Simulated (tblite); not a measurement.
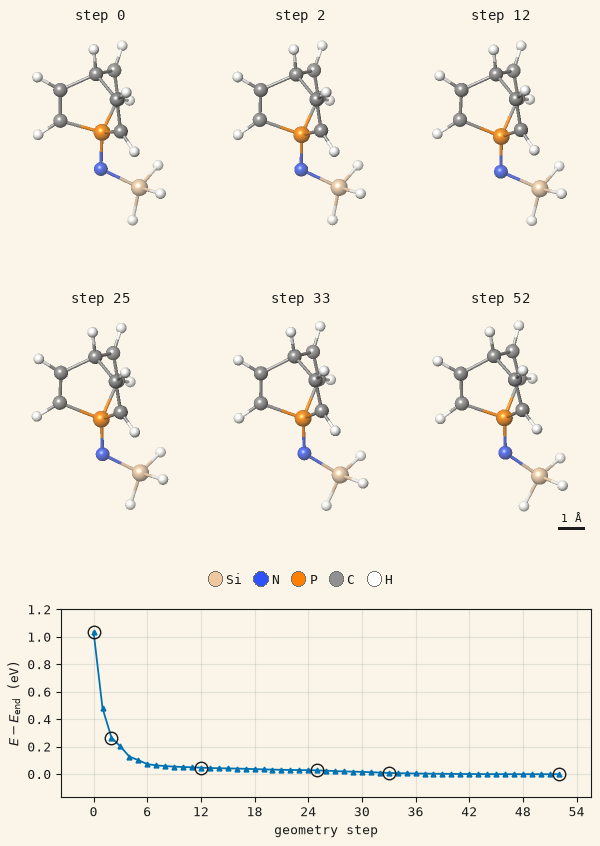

Frames of a relaxation of C$_{7}$H$_{10}$NPSi, marked on the history of the run. A ball-and-stick model, seen from a free direction.

All numbers below come from GFN2-xTB geometry optimisation, gas phase in tblite. 

### What happens along the run?

After 52 geometry steps the energy has fallen by 1.036 eV. The largest moves after the best rigid fit, 0.43 Å, are those of H atoms. Largest moves by element: H 0.43 Å, Si 0.25 Å, C 0.20 Å, N 0.18 Å, P 0.15 Å. Among the contacts that change: C–P 2.609 → 2.783 Å, C–P 1.713 → 1.827 Å, C–P 1.732 → 1.810 Å, N–P 1.621 → 1.555 Å. Bond angles that change, for instance: C–P–C 107.5° → 95.8°, Si–N–P 117.9° → 129.6°, N–P–C 115.9° → 123.9°. The run took 0.39 s on 1 thread of AMD EPYC 9B45, with other jobs on the host. From step 0 to 2: the P atom moves most (0.10 Å), energy −0.769 eV. From step 2 to 12: N and H atoms move most (0.10 Å), energy −0.219 eV. From step 12 to 25: H atoms move most (0.14 Å), energy −0.020 eV. From step 25 to 33: an H atom moves most (0.17 Å), energy −0.019 eV. From step 33 to 52: an H atom moves most (0.10 Å), energy −0.009 eV.

| step | E − E(0), eV |
| --- | --- |
| 0 | 0.0000 |
| 1 | -0.5559 |
| 2 | -0.7695 |
| 3 | -0.8340 |
| 4 | -0.9080 |
| 5 | -0.9337 |
| 6 | -0.9629 |
| 7 | -0.9717 |
| 8 | -0.9768 |
| 9 | -0.9810 |
| 10 | -0.9837 |
| 12 | -0.9884 |
| 14 | -0.9928 |
| 17 | -0.9969 |
| 19 | -1.0010 |
| 21 | -1.0042 |
| 23 | -1.0061 |
| 25 | -1.0082 |
| 28 | -1.0160 |
| 30 | -1.0193 |
| 32 | -1.0245 |
| 34 | -1.0286 |
| 37 | -1.0320 |
| 39 | -1.0333 |
| 41 | -1.0345 |
| 43 | -1.0354 |
| 45 | -1.0358 |
| 48 | -1.0361 |
| 50 | -1.0362 |
| 52 | -1.0362 |
